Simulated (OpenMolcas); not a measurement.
**Single-point calculation, with input and output: SiH₂O₂F₂ (part 1 of 3)**

The run: single-point calculation of SiH₂O₂F₂, SMILES O[Si](O)(F)F. Method and program: NEVPT2/def2-SVP (OpenMolcas 26.06).

A bond length was changed on purpose from its optimised value.

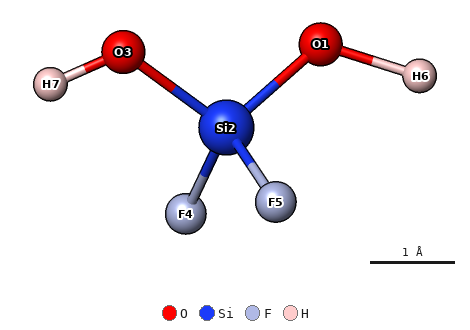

The structure (ball-and-stick view, seen at a tilt; atoms are numbered from 1 in the order of the input).

Input file:
```
* F2H2O2Si NEVPT2

&GATEWAY
  BasLib
  $CurrDir
  Coord
  geom.xyz
  Basis
  def2-SVP
  Group
  NoSym

&SEWARD

&RASSCF
  FileOrb
  $CurrDir/step2.RasOrb
  Spin
  1
  Nactel
  6 0 0
  Inactive
  22
  Ras2
  5
  OrbListing
  Few

&CASPT2
  PC-NEVPT2
  Frozen
  9
```

File geom.xyz:
```
7

O     -0.911137     0.270272     0.976979
Si     0.200763    -0.191628    -0.090821
O      1.533063    -0.560128     0.733179
F     -0.271637    -1.436228    -0.947121
F      0.449863     0.958272    -1.149621
H     -1.829300     1.022300     0.602200
H      2.160763    -1.172028     0.348479
```

Launch command:
```bash
export MOLCAS_MEM=1860
pymolcas step6.inp > step6.log
```

Output:
```
--- Start Module: gateway ---

                                              &GATEWAY

                       available to each process: 1.9 GB of memory, 1 thread

 Basis Set     1 Label: O.DEF2-SVP
 Basis set is read from library:.
 basistype.tbl is not found

 Basis Set     2 Label: SI.DEF2-SVP
 Basis set is read from library:.
 basistype.tbl is not found

 Basis Set     3 Label: O.DEF2-SVP
 Basis set is read from library:.
 basistype.tbl is not found

 Basis Set     4 Label: F.DEF2-SVP
 Basis set is read from library:.
 basistype.tbl is not found

 Basis Set     5 Label: H.DEF2-SVP
 Basis set is read from library:.
 basistype.tbl is not found

++    Symmetry information:
      ---------------------

                    Character Table for C1

                             E
                    a        1  x, y, xy, Rz, z, xz, Ry, yz, Rx, I
--

++    Basis set information:
      ----------------------

      Basis set label: O.DEF2-SVP.........

      Electronic valence basis set:
      ------------------
      Associated Effective Charge   8.000000 au
      Associated Actual Charge      8.000000 au
      Nuclear Model: Point charge

      Shell  nPrim  nBasis  Cartesian Spherical Contaminant
         s       7       3        X
         p       4       2        X
         d       1       1                 X

      Basis set label: SI.DEF2-SVP.........

      Electronic valence basis set:
      ------------------
      Associated Effective Charge  14.000000 au
      Associated Actual Charge     14.000000 au
      Nuclear Model: Point charge

      Shell  nPrim  nBasis  Cartesian Spherical Contaminant
         s      10       4        X
         p       7       3        X
         d       1       1                 X

      Basis set label: O.DEF2-SVP.........

      Electronic valence basis set:
      ------------------
      Associated Effective Charge   8.000000 au
      Associated Actual Charge      8.000000 au
      Nuclear Model: Point charge

      Shell  nPrim  nBasis  Cartesian Spherical Contaminant
         s       7       3        X
         p       4       2        X
         d       1       1                 X

      Basis set label: F.DEF2-SVP.........

      Electronic valence basis set:
      ------------------
      Associated Effective Charge   9.000000 au
      Associated Actual Charge      9.000000 au
      Nuclear Model: Point charge

      Shell  nPrim  nBasis  Cartesian Spherical Contaminant
         s       7       3        X
         p       4       2        X
         d       1       1                 X

      Basis set label: H.DEF2-SVP.........

      Electronic valence basis set:
      ------------------
      Associated Effective Charge   1.000000 au
      Associated Actual Charge      1.000000 au
      Nuclear Model: Point charge

      Shell  nPrim  nBasis  Cartesian Spherical Contaminant
         s       4       2        X
         p       1       1        X
--

++    Molecular structure info:
      -------------------------

                    ************************************************
                    **** Cartesian Coordinates / bohr, angstrom ****
                    ************************************************

     Center  Label                x              y              z                     x              y              z
        1      O1              -1.721799       0.510740       1.846223             -0.911137       0.270272       0.976979
        2      SI2              0.379387      -0.362124      -0.171627              0.200763      -0.191628      -0.090821
        3      O3               2.897069      -1.058489       1.385508              1.533063      -0.560128       0.733179
        4      F4              -0.513320      -2.714078      -1.789799             -0.271637      -1.436228      -0.947121
        5      F5               0.850118       1.810872      -2.172469              0.449863       0.958272      -1.149621
        6      H6              -3.456876       1.931867       1.137993             -1.829300       1.022300       0.602200
        7      H7               4.083250      -2.214812       0.658530              2.160763      -1.172028       0.348479

                    ***************************************
                    *    InterNuclear Distances / bohr    *
                    ***************************************

               1 O1            2 SI2           3 O3            4 F4            5 F5            6 H6
    1 O1       0.000000
    2 SI2      3.041150        0.000000
    3 O3       4.899866        3.041104        0.000000
    4 F4       5.008046        2.991169        4.945129        0.000000
    5 F5       4.945198        2.991132        5.008237        4.741367        0.000000
    6 H6       2.351953        4.657726        7.026814        6.230674        5.433599        0.000000
    7 H7       6.522105        4.223768        1.809035        5.231829        5.888449        8.618488

               7 H7
    7 H7       0.000000

                    *******************************************
                    *    InterNuclear Distances / angstrom    *
                    *******************************************

               1 O1            2 SI2           3 O3            4 F4            5 F5            6 H6
    1 O1       0.000000
    2 SI2      1.609307        0.000000
    3 O3       2.592897        1.609283        0.000000
    4 F4       2.650144        1.582858        2.616850        0.000000
    5 F5       2.616886        1.582839        2.650245        2.509023        0.000000
    6 H6       1.244600        2.464763        3.718430        3.297130        2.875337        0.000000
    7 H7       3.451349        2.235122        0.957300        2.768565        3.116033        4.560707

               7 H7
    7 H7       0.000000

                    **************************************
                    *    Valence Bond Angles / degree    *
                    **************************************
                          Atom centers                 Phi
                      4 F4       2 SI2      5 F5       104.85
--

            Nuclear Potential Energy            268.89785456 au

--- Stop Module: gateway /rc=_RC_ALL_IS_WELL_ ---

--- Start Module: seward ---

                                              &SEWARD

                       available to each process: 1.9 GB of memory, 1 thread

               SEWARD will generate:
                  Multipole Moment integrals up to order  2
                  Kinetic Energy integrals
                  Nuclear Attraction integrals (point charge)
                  One-Electron Hamiltonian integrals
                  Velocity integrals
                  Orbital angular momentum around (  0.3645  -0.3634  -0.2658 )
                  Velocity quadrupole around (  0.3645  -0.3634  -0.2658 )
                  Two-Electron Repulsion integrals

                   Integrals are discarded if absolute value <: 1.00E-14
                   Integral cutoff threshold is set to       <: 1.00E-16

            Nuclear Potential Energy            268.89785456 au

      Basis set specifications :
      Symmetry species         a
      Basis functions           84

--- Stop Module: seward /rc=_RC_ALL_IS_WELL_ ---
--- Module seward spent 3 seconds ---

--- Start Module: rasscf ---

                                              &RASSCF

                       available to each process: 1.9 GB of memory, 1 thread

      Header of the ONEINT file:
      --------------------------

      OrdInt status: non-squared

      Cartesian coordinates in angstrom:
      -----------------------------------------------------
      No.  Label        X            Y            Z
      -----------------------------------------------------
       1   O1        -0.91113700   0.27027200   0.97697900
       2   SI2        0.20076300  -0.19162800  -0.09082100
       3   O3         1.53306300  -0.56012800   0.73317900
       4   F4        -0.27163700  -1.43622800  -0.94712100
       5   F5         0.44986300   0.95827200  -1.14962100
       6   H6        -1.82930000   1.02230000   0.60220000
       7   H7         2.16076300  -1.17202800   0.34847900
      -----------------------------------------------------
      Nuclear repulsion energy =  268.89785456

++    Wave function specifications:
      -----------------------------

      Number of closed shell electrons          44
      Number of electrons in active shells       6
      Max number of holes in RAS1 space          0
      Max nr of electrons in RAS3 space          0
      Number of inactive orbitals               22
      Number of active orbitals                  5
      Number of secondary orbitals              57
      Spin quantum number                      0.0
      State symmetry                             1
--

++    Orbital specifications:
      -----------------------

      Symmetry species                           1
                                                 a
      Frozen orbitals                            0
      Inactive orbitals                         22
      Active orbitals                            5
      RAS1 orbitals                              0
      RAS2 orbitals                              5
      RAS3 orbitals                              0
      Secondary orbitals                        57
      Deleted orbitals                           0
      Number of basis functions                 84
--

++    CI expansion specifications:
      ----------------------------

      Number of CSFs                            50
      Number of spin combinations               55
      Number of determinants                   100
      Number of root(s) required                 1
      Root chosen for geometry opt.              1
      CI root used                               1

      highest root included in the CI            1
      max. size of the explicit Hamiltonian     50
--

++    Optimization specifications:
      ----------------------------

      RASSCF algorithm: Conventional
      Maximum number of macro iterations       200
      Maximum number of SX iterations          100
      Threshold for RASSCF energy            1.000E-08
      Threshold for max MO rotation          1.000E-01
      Threshold for max BLB element          1.000E-04
      Level shift parameter                  5.000E-01
      Make Quasi-Newton update
--

      The MO-coefficients are taken from the file:
      step2.RasOrb
      Title: RASSCF average (pseudo-natural) orbitals

      Total molecular charge    0.00

      ************************************************************************************************************************
      *                                            Wave function control section                                             *
      ************************************************************************************************************************

                                         RASSCF iterations: Energy and convergence statistics
                                         ----------------------------------------------------

          iter iter root      energy       change     param      element    value   shift minimum  type update hh:mm:ss
 Nr of preliminary CI iterations:   1
        1   1    5    1  -638.56748801    0.00E+00   2.22E-05   21  26 1 -4.63E-06   0.00   0.00    SX    NO    0:00:00
        2   1    4    1  -638.56748801   -2.78E-10  -6.83E-06   21  26 1 -1.99E-06   0.00   0.00    SX    NO    0:00:00
        3   1    3    1  -638.56748801   -4.67E-11  -7.49E-06   21  26 1 -7.91E-07   0.00   0.00    SX    NO    0:00:00
        4   1    3    1  -638.56748801   -1.52E-11  -6.04E-06   22  45 1  3.02E-07   0.00   0.00    SX    NO    0:00:00
      Convergence after  4 iterations
        5   1    3    1  -638.56748801   -7.96E-12  -6.04E-06   21  23 1  2.40E-07   0.00   0.00    SX    NO    0:00:00

      ************************************************************************************************************************
                                                      Wave function printout:
                       occupation of active orbitals, and spin coupling of open shells (u,d: Spin up or down)
      ************************************************************************************************************************

      Note: transformation to natural orbitals
      has been made, which may change the order of the CSFs.

      printout of CI-coefficients larger than  0.05 for root  1
      energy=    -638.567488
      conf/sym  11111     Coeff  Weight
             1  22200  -0.98408 0.96841
             6  22002   0.07341 0.00539
            18  u2dud  -0.05768 0.00333
            19  u2udd   0.05540 0.00307
            35  02220   0.13738 0.01887

      Natural orbitals and occupation numbers for root  1
      sym 1:   1.955241   1.999137   1.981928   0.045582   0.018112

      ************************************************************************************************************************
      *                                                    Final results                                                     *
      ************************************************************************************************************************

++    Final optimization conditions:
      ------------------------------

      Average CI energy                            -638.56748801
      RASSCF energy for state  1                   -638.56748801
      Super-CI energy                                -0.00000000
      RASSCF energy change                           -0.00000000
      Max change in MO coefficients               4.002E-06
      Max non-diagonal density matrix element    -6.041E-06
      Maximum BLB matrix element                  2.400E-07
      (orbital pair  21,  23 in symmetry   1)
      Norm of electronic gradient            1.025E-06
--

      Final state energy(ies):
      ------------------------

::    RASSCF root number  1 Total energy:   -638.56748801

++    Molecular orbitals:
      -------------------

      Pseudonatural active orbitals and approximate occupation numbers

      Molecular orbitals for symmetry species 1: a

      Orbital                 1         2         3         4         5         6         7         8         9        10
      Energy           -68.8827  -26.2918  -26.2917  -20.5801  -20.4947   -6.2375   -4.3511   -4.3508   -4.3499   -1.5906
      Occ. No.           2.0000    2.0000    2.0000    2.0000    2.0000    2.0000    2.0000    2.0000    2.0000    2.0000
```

The OpenMolcas run behind this (7 atoms in its input) took 7.8 s of wall time on one thread of Intel Xeon Platinum 8259CL (Skylake/Cascade Lake). The host was shared, so the time is rough.
